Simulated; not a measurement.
# linear Pd-F chain: one bond drawn out, part 2 of 5

Wanted: the passage from contact to tunnelling in a linear Pd-F chain.

DFT PBE, plane waves, PAW; relaxation of a chain's period (the session's first sound run).

So far. Step 2 (Relaxation of atoms and period): The cell's length comes to 4.010 Å with an absolute moment of 1.00 μB a cell.

### 3. The wire at its relaxed period

This step: DFT PBE, plane waves, PAW; channels and complex bands of a perfect chain.

At the relaxed period the Bloch states of the perfect chain are found at each energy: those that move forward count the open channels, and those that decay describe how a disturbance dies away inside the wire itself. An energy step of 0.035 eV is under the 0.039 eV that the program asks for its thermal average at 300 K.

Contents of input.yaml:

```yaml
crystal:
  lattice:
    - [7.5, 0.0, 0.0]
    - [0.0, 7.5, 0.0]
    - [0.0, 0.0, 4.0095065916]
  atoms:
    - { symbol: Pd, position: [0.5, 0.5, 0.0], spin: 0.58 }
    - { symbol: F, position: [0.5, 0.5, 0.5], spin: 0.12 }
magnetization:
  spin_polarized: true
kpoints:
  mp_grid: { grid: [1, 1, 20] }
scf:
  occupations: { method: fermi_dirac, width: 0.05 }
hamiltonian:
  xc: pbe
output:
  transmission:
    e_range: [-2, 2]
    de: 0.035
    kmesh: [1, 1]
    reduced_basis: true
    leads: [[0, 0]]
```

Started as:

```sh
> dft run input.yaml --threads 4 --pin off --max-ram 8192MiB --backend cpu --events-out ev --progress --plain --runs-dir out
```

Numbers of over 12 decimals in the logs are rounded to 6 here.

Log:

```text
[...]
Crystal: 2 atoms, lattice volume = 225.535 Å³
Basis set: ecut = 420 eV, 4437 PW (Γ)
Bands: 17, of which v1, the nominal top of the filled ones, is band 13 counted from 1 (12 counted from 0)
Symmetry: 16 space group operations
[...]
k-points: 11 of 20
[...]
Starting moments: Σ|m| = 0.7 μB on 2 of 2 sites
[...]
SCF iter   1: F=—  HF=-7780.806752 eV  |F-HF|=—  |Δ(HF+E_count)|=         —  Δρ=3.47e-2 (↑2.73e-2 ↓3.47e-2)  dr2=9.37e0  dr2_m=9.50e-2  M=0.931 μB ∫|m|=0.937 μB  β_m=0.30  ethr=3.10e-3  ⟨swp⟩=5.5  Hψ=1810  notcnv=0
[...]
SCF iter  15: F=-7778.623300 eV  HF=-7778.623300 eV  |F-HF|=1.43e-9  |Δ(HF+E_count)|=   1.64e-9  Δρ=4.44e-7 (↑2.63e-7 ↓4.44e-7)  dr2=4.70e-10  dr2_m=5.83e-11  M=0.997 μB ∫|m|=0.998 μB  ethr=4.61e-11  ⟨swp⟩=3.6  Hψ=1145  notcnv=0
SCF 1 converged in 15 iterations: F = -7778.623300 eV  dr2 = 4.70e-10
[...]
transmission: 10 of 60 steps passed
transmission: 15 of 60 steps passed
[...]
transmission: 60 of 60 steps passed
SCF converged after 15 iterations
Magnetization: 0.9968 μB (12.9984 up, 12.0016 down)
Absolute magnetization: 0.9981 μB (∫|ρ↑−ρ↓|, with the PAW one-centre terms)
[...]
Per-site moments (μB) at R_I (Å): [(0.575295, 0.826961), (0.117986, 0.826961)]
Free energy (F): -7778.623300 eV
[...]
Internal energy: -7778.600958 eV  (E = F + TS)
E sigma→0 (E₀):  -7778.612129 eV
Entropy (-TS):   -0.022342 eV (-11.171 meV/atom)
Fermi energy:    -3.255518 eV
[...]
--- Band table (eV; the first three rows and the last of 22) ---
  k-point 0 ↑: bands = [... 9 lower, -4.7415, -4.5341, -4.3142, -4.3103, -1.0542, 1.8794, 1.8794, 2.3413]
  k-point 1 ↑: bands = [... 9 lower, -4.7103, -4.4862, -4.3135, -4.3096, -1.0025, 1.8947, 1.8947, 2.3684]
  k-point 2 ↑: bands = [... 9 lower, -4.6219, -4.3600, -4.3112, -4.3075, -0.8505, 1.9403, 1.9403, 2.4495]
  k-point 10 ↓: bands = [... 9 lower, -3.8558, -3.1124, -3.1124, -2.8522, 2.2594, 2.6349, 3.0789, 3.0789]
--- Transmission ---
  basis      : 497 plane waves across, 5 finite elements along
  points     : 1, standing for a mesh of 1 x 1
  filling    : by the input's occupations and mesh, since the crystals that have channels conduct as metals do. If one of these is a semiconductor, that mesh has misplaced its level
  energies   : 115 from -2.000000 to 1.990000 eV about the Fermi level, 0.035000 eV apart; the leads are filled to 0.000000 eV, and channels, transmission and decay are at -0.005000 eV
  crystal 0  : Pd1F1, at the sites [0, 0], period 4.0095 Å: whole cells are its period
    offset         : up to 0.0000 Å between an atom of the period and one for which it stands
    filled         : 6.4 meV under the level at which it is neutral
    channels       : 0.000000e0 up, 3.000000e0 down
    conductance    : 2.0607e14 S/m² at 300 K; may be off by some 0.0 % by where its bands' edges are placed, 0.1 % from the distance to neutral
    slowest decay  : 0.2850 /Å at (0.0000, 0.0000)
```

Run time: 15 s. Hardware: 4 threads of Arm Neoverse V2, shared host; peak memory 0.47 GiB.

Reading the cycles: dr2 is the Hartree energy of the density residual (eV), the measure of convergence; HF is the Harris–Foulkes estimate of the energy, which meets the free energy F at convergence.

Numbers from this step:

```yaml
energy_at_zero_smearing: -7778.6121 eV
absolute_moment: 0.9981 μB
channels_at_the_energy_nearest_the_fermi_level_spin_up: 0
channels_at_the_energy_nearest_the_fermi_level_spin_down: 3
conductance_of_the_lead_as_this_run_defines_it: 1.496 G₀
slowest_decay_in_the_lead_at_the_energy_nearest_the_fermi_level: 0.285 Å⁻¹
band_gap: 0 eV
```

Open channels of the lead against energy, zero at the Fermi level:

```
energy (eV)  spin up  spin down
    -1.5100        0          0
    -1.2650        3          0
    -0.9850        3          0
    -0.7400        3          2
    -0.4950        3          3
    -0.2500        1          3
    -0.0050        0          3
     0.2400        0          1
     0.4850        0          0
```

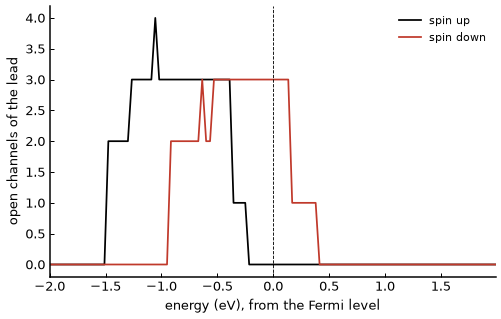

Open channels of the lead against energy.

Spin up; the slowest values at each energy, most degenerate partners merged, listed up to 1.5 1/Å. Im kz of the slowest decaying states against energy, zero at the Fermi level:

```
energy (eV)  decay 1 (Å⁻¹)  decay 2 (Å⁻¹)  decay 3 (Å⁻¹)  decay 4 (Å⁻¹)
     -2.000          0.240          0.283          0.999           1.21
     -1.510         0.0675          0.157          0.911           1.03
     -0.985          0.491          0.495          0.802           1.35
     -0.495          0.685           1.05           1.05           1.30
     -0.005          0.285          0.299          0.565           1.20
      0.485          0.411          0.464          0.504           1.18
      1.010          0.372          0.496          0.615           1.12
      1.500          0.283          0.552          0.677           1.05
```

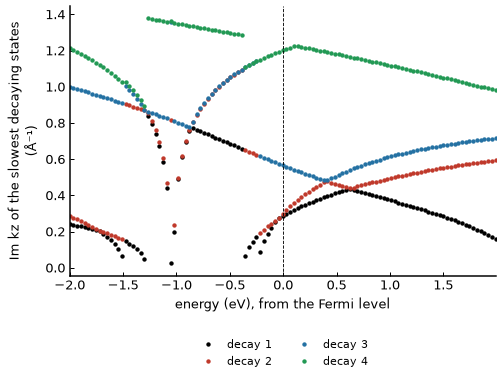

Im kz of the slowest decaying states against energy.

Spin down; the slowest values at each energy, most degenerate partners merged, listed up to 1.5 1/Å. The Im kz of the slowest decaying states by energy, zero at the Fermi level:

```
energy (eV)  decay 1 (Å⁻¹)  decay 2 (Å⁻¹)  decay 3 (Å⁻¹)  decay 4 (Å⁻¹)
     -2.000          0.306          0.378           1.04           1.29
     -1.510          0.281          0.305          0.965           1.17
     -0.985         0.0893          0.220          0.869          0.943
     -0.495          0.668          0.673          0.765           1.31
     -0.005          0.645           1.06           1.06           1.26
      0.485          0.182          0.275          0.524           1.20
      1.010          0.412          0.417          0.460           1.14
      1.500          0.330          0.490          0.570           1.07
```

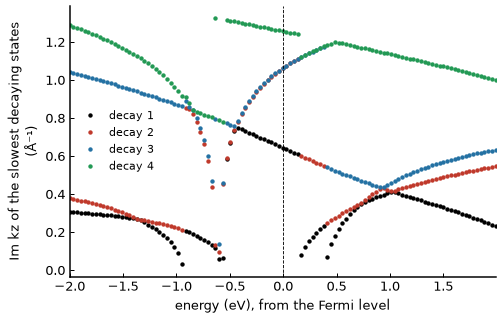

Im kz of the slowest decaying states, plotted against energy.

By hand: the program gives 2.0607 × 10^14 S/m² over the cell's cross-section of 56.25 Å² = 5.625 × 10^-19 m², so one cell conducts 1.159 × 10^-4 S. Divided by G0 = 2e²/h = 7.748 × 10^-5 S this is 1.50 G0, a resistance of 8.63 kΩ.

At the computed energy nearest the Fermi level there are 0 spin-up and 3 spin-down channels, and the thermal average gives 1.50 G₀.

### 4. Transmission between the leads, stretch of the bond -0.2 Å

This step: DFT PBE, plane waves, PAW; transmission of a junction in a chain.

System of this step: linear Pd-F chain. The cell holds 16 atoms: 8 Pd and 8 F. Cell: a = 7.500 Å, b = 7.500 Å, c = 31.876 Å, α = 90.0°, β = 90.0°, γ = 90.0°. Vacuum lies along a and b. The structure's axis is c.

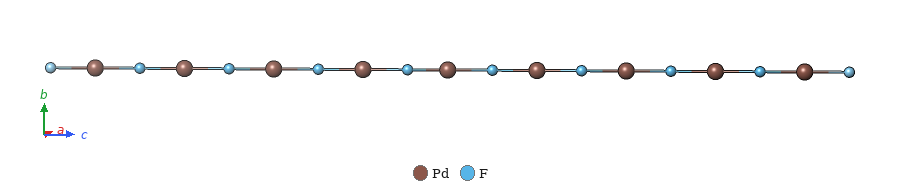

The cell of this step (palladium brown, fluorine blue). Some periodic images of atoms are drawn too.

The cell is now read as a scatterer between two semi-infinite leads, named by two sites one period apart. The scattering states in its self-consistent potential are matched to the leads' states at each energy. One point across is taken, as for a wire in vacuum.

Contents of input.yaml:

```yaml
crystal:
  lattice:
    - [7.5, 0.0, 0.0]
    - [0.0, 7.5, 0.0]
    - [0.0, 0.0, 31.8760527331]
  atoms:
    - { symbol: Pd, position: [0.5, 0.5, 0.0], spin: 0.58 }
    - { symbol: F, position: [0.5, 0.5, 0.062892144], spin: 0.12 }
    - { symbol: Pd, position: [0.5, 0.5, 0.125784288], spin: 0.58 }
    - { symbol: F, position: [0.5, 0.5, 0.188676432], spin: 0.12 }
    - { symbol: Pd, position: [0.5, 0.5, 0.251568576], spin: 0.58 }
    - { symbol: F, position: [0.5, 0.5, 0.31446072], spin: 0.12 }
    - { symbol: Pd, position: [0.5, 0.5, 0.377352863], spin: 0.58 }
    - { symbol: F, position: [0.5, 0.5, 0.440245007], spin: 0.12 }
    - { symbol: Pd, position: [0.5, 0.5, 0.496862849], spin: 0.58 }
    - { symbol: F, position: [0.5, 0.5, 0.559754993], spin: 0.12 }
    - { symbol: Pd, position: [0.5, 0.5, 0.622647137], spin: 0.58 }
    - { symbol: F, position: [0.5, 0.5, 0.68553928], spin: 0.12 }
    - { symbol: Pd, position: [0.5, 0.5, 0.748431424], spin: 0.58 }
    - { symbol: F, position: [0.5, 0.5, 0.811323568], spin: 0.12 }
    - { symbol: Pd, position: [0.5, 0.5, 0.874215712], spin: 0.58 }
    - { symbol: F, position: [0.5, 0.5, 0.937107856], spin: 0.12 }
magnetization:
  spin_polarized: true
kpoints:
  mp_grid: { grid: [1, 1, 4] }
scf:
  occupations: { method: fermi_dirac, width: 0.05 }
hamiltonian:
  xc: pbe
output:
  transmission:
    e_range: [-2, 2]
    de: 0.035
    kmesh: [1, 1]
    reduced_basis: true
    leads: [[14, 0]]
  dos: { projected: true, e_range: [-4, 3] }
  write_potential: true
  write_density: true
  volumetric_format: npy
```

Log:

```text
[...]
Crystal: 16 atoms, lattice volume = 1793.028 Å³
Basis set: ecut = 420 eV, 35099 PW (Γ)
Bands: 124, of which v1, the nominal top of the filled ones, is band 100 counted from 1 (99 counted from 0)
Symmetry: 8 space group operations
[...]
k-points: 3 of 4 (time reversal used)
[...]
Starting moments: Σ|m| = 5.6 μB on 16 of 16 sites
[...]
SCF iter   1: F=—  HF=-62246.092002 eV  |F-HF|=—  |Δ(HF+E_count)|=         —  Δρ=3.49e-2 (↑2.77e-2 ↓3.49e-2)  dr2=7.70e1  dr2_m=8.12e-1  M=7.331 μB ∫|m|=7.383 μB  β_m=0.30  ethr=3.10e-3  ⟨swp⟩=6.0  Hψ=2934  notcnv=0  defer=10
[...]
SCF iter   2: F=—  HF=-62239.667504 eV  |F-HF|=—  |Δ(HF+E_count)|=    6.42e0  Δρ=2.59e-2 (↑2.04e-2 ↓2.59e-2)  dr2=4.38e1  dr2_m=4.06e-1  M=7.328 μB ∫|m|=7.361 μB  β_m=0.30  ethr=3.10e-3  ⟨swp⟩=2.0  Hψ=1132  notcnv=0  defer=86
spin-set hold released at iteration 2 (site moments show no strong build): the magnetisation degrees of freedom join the quasi-Newton model from the next iteration; the mixer history was kept
SCF iter   3: F=—  HF=-62230.823953 eV  |F-HF|=—  |Δ(HF+E_count)|=    8.84e0  Δρ=1.23e-2 (↑1.00e-2 ↓1.23e-2)  dr2=9.94e0  dr2_m=2.28e-1  M=6.858 μB ∫|m|=6.868 μB  β_m=0.30  ethr=3.10e-3  ⟨swp⟩=3.0  Hψ=1158  notcnv=0  defer=86
[...]
SCF iter  24: F=-62228.666304 eV  HF=-62228.666304 eV  |F-HF|=4.24e-8  |Δ(HF+E_count)|=   1.87e-8  Δρ=7.80e-7 (↑6.96e-7 ↓7.80e-7)  dr2=4.79e-8  dr2_m=4.57e-9  M=7.971 μB ∫|m|=7.984 μB  ethr=5.00e-11  ⟨swp⟩=15.5  Hψ=2899  notcnv=0
SCF 1 converged in 24 iterations: F = -62228.666304 eV  dr2 = 4.79e-8
[...]
transmission: 80 of 480 steps passed
transmission: 120 of 480 steps passed
[...]
transmission: 480 of 480 steps passed
WARN: The output density's exchange-correlation potential varies sharply where the density is thin. Do not read a vacuum level from v_tot or v_xc, or from such a field of the output density. On a cell that repeats whose density bears no net charge and no dipole along the vacuum's axis use v_es (v_loc + v_h of the components); under efield.dipole_correction with no amplitude use v_es + v_field, which holds any externa [...]
SCF converged after 24 iterations
Magnetization: 7.9707 μB (103.9853 up, 96.0147 down)
Absolute magnetization: 7.9840 μB (∫|ρ↑−ρ↓|, with the PAW one-centre terms)
[...]
Per-site moments (μB) at R_I (Å): [(0.575951, 0.826961), (0.118558, 0.826961), (0.574755, 0.826961), (0.116869, 0.826961), (0.571107, 0.826961), (0.111429, 0.826961), (0.546038, 0.826961), (0.140043, 0.744461), (0.521468, 0.744461), (0.116249, 0.826961), (0.576760, 0.826961), (0.118098, 0.826961), (0.573432, 0.826961), (0.117548, 0.826961), (0.575898, 0.826961), (0.118387, 0.826961)]
Free energy (F): -62228.666304 eV
[...]
Internal energy: -62228.491629 eV  (E = F + TS)
E sigma→0 (E₀):  -62228.578966 eV
Entropy (-TS):   -0.174675 eV (-10.917 meV/atom)
Fermi energy:    -3.222633 eV
[...]
--- Band table (eV; the first three rows and the last of 6) ---
  k-point 0 ↑: bands = [... 96 lower, -3.7505, -3.7462, -3.7462, -3.5926, -3.5926, -3.5582, -3.5374, -3.4498, ... 20 higher]
  k-point 1 ↑: bands = [... 96 lower, -3.7459, -3.6820, -3.6820, -3.6027, -3.6027, -3.6012, -3.5054, -3.4554, ... 20 higher]
  k-point 2 ↑: bands = [... 96 lower, -3.6876, -3.6487, -3.6351, -3.6351, -3.6307, -3.6307, -3.4821, -3.4673, ... 20 higher]
  k-point 2 ↓: bands = [... 96 lower, -3.1198, -3.1198, -3.1017, -3.1017, -3.0392, -3.0221, -2.8527, -2.8433, ... 20 higher]
--- Transmission ---
  basis      : 497 plane waves across, 40 finite elements along
  points     : 1, standing for a mesh of 1 x 1
[...]
crystal 0  : F1Pd1, at the sites [14, 0], period 4.0095 Å, over 32.08 Å; its Hamiltonian steps by up to 9.8 meV
[...]
filled         : 2.6 meV under the level at which it is neutral
    channels       : 0.000000e0 up, 3.000000e0 down
[...]
slowest decay  : 0.2868 /Å at (0.0000, 0.0000)
  junction   : crystal 0 to crystal 0, 1.70 to 29.57 Å
    transmission   : 0.000000e0 up, 2.791497e0 down
    error estimate : 0.000000e0 up, 1.047997e-3 down from the reduction of the transverse basis, at the most 1.058927e-3 at 0.345000 eV
    conductance    : 1.9113e14 S/m² at 300 K (1.9115e14 on every other energy)
    error estimate : 0.0 % from the energy spacing and 0.0 % from band edges of the leads and from resonances (wavevectors taken as independent; lower de), 0.0 % from the reduction of the transverse basis, 0.7 % from the steps of its leads' Hamiltonians or their offsets (lay more layers), 0.0 % from the distance to neutral
    resistance     : 3.7722e-4 Ω µm² beyond half of each lead's own
```

Elapsed: 1.9 min, on 4 threads; peak memory 4 GiB; 6.8 min of CPU time.

This step gave:

```
energy at zero smearing                                         : -62228.5790 eV
total moment                                                    : 7.971 μB
absolute moment                                                 : 7.984 μB
transmission at the energy nearest the Fermi level, spin up     : 0
transmission at the energy nearest the Fermi level, spin down   : 2.791
step of the lead's Hamiltonian                                  : 9.8 meV
conductance of the lead as this run defines it                  : 1.495 G₀
slowest decay in the lead at the energy nearest the Fermi level : 0.2868 Å⁻¹
conductance of the junction                                     : 1.388 G₀
```

Table of transmission by energy, zero at the Fermi level:

```
energy (eV)  spin up  spin down
     -2.000        0          0
     -1.790        0          0
     -1.615        0          0
     -1.405     1.13          0
     -1.195     2.60          0
     -0.985     2.80          0
     -0.810     2.87       1.49
     -0.670     2.90       1.78
     -0.600     2.88       1.83
     -0.390     2.66       2.55
     -0.215        0       2.65
     -0.005        0       2.79
      0.065        0       2.82
      0.205        0      0.966
      0.415        0          0
      0.590        0          0
      0.800        0          0
      1.010        0          0
      1.185        0          0
      1.395        0          0
      1.605        0          0
      1.815        0          0
```

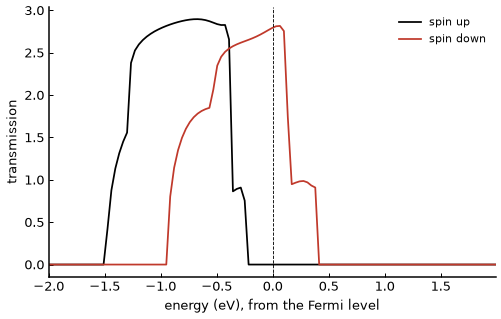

Transmission, plotted against energy.

Open channels of the lead against energy, zero at the Fermi level:

```
energy (eV)  spin up  spin down
     -1.510        0          0
     -0.985        3          0
     -0.495        3          3
     -0.005        0          3
      0.485        0          0
```

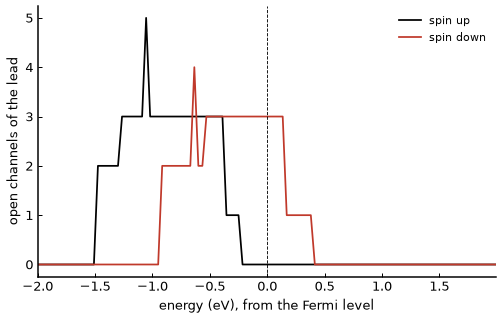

Open channels of the lead against energy.

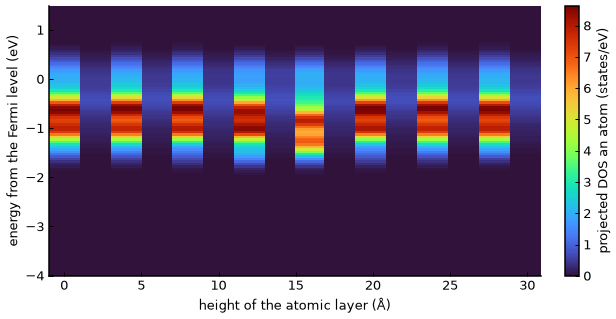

Projected DOS an atom over height of the atomic layer and energy from the Fermi level. Layers: Pd F Pd F Pd F Pd F Pd F Pd F Pd F Pd F (hydrogen named only where alone); broadened by a Gaussian of 0.15 eV, since few k-points sample the long cell.

Site moment by atom:

```
atom  site moment (μB)
 Pd1             0.576
  F2             0.119
 Pd3             0.575
  F4             0.117
 Pd5             0.571
  F6             0.111
 Pd7             0.546
  F8             0.140
 Pd9             0.521
 F10             0.116
Pd11             0.577
 F12             0.118
Pd13             0.573
 F14             0.118
Pd15             0.576
 F16             0.118
```

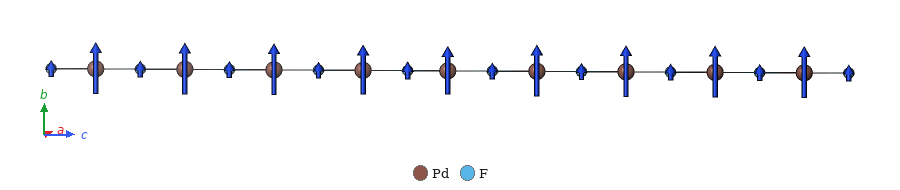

Site moment as arrows, the longest 0.577 μB. Up and down stand for the sign. Arrows give size and sign along the axis of quantisation, drawn up and down the page. Each arrow also spans its atom, so small moments look longer than they are. Some periodic images of atoms are drawn too.

By hand: the program gives 1.9113 × 10^14 S/m² over the cell's cross-section of 56.25 Å² = 5.625 × 10^-19 m², so one cell conducts 1.075 × 10^-4 S. Divided by G0 = 2e²/h = 7.748 × 10^-5 S this is 1.39 G0, a resistance of 9.30 kΩ.

The conductance is 1.39 G₀, with 0 spin-up and 3 spin-down channels open in the lead. The lead's Hamiltonian steps by 9.8 meV, which the program lets pass, though it counts in the error estimate.

[end of part 2 of 5]

[Logs are printed without paths, hosts, clocks, repeated set-up lines and the standing remarks that a program may print on its own settings, such as how far it seeks lower states.]

[Hosts, paths, dates, database ids (printed as entryN), source tags and the programs' standing remarks are cut or masked in the printed files.]
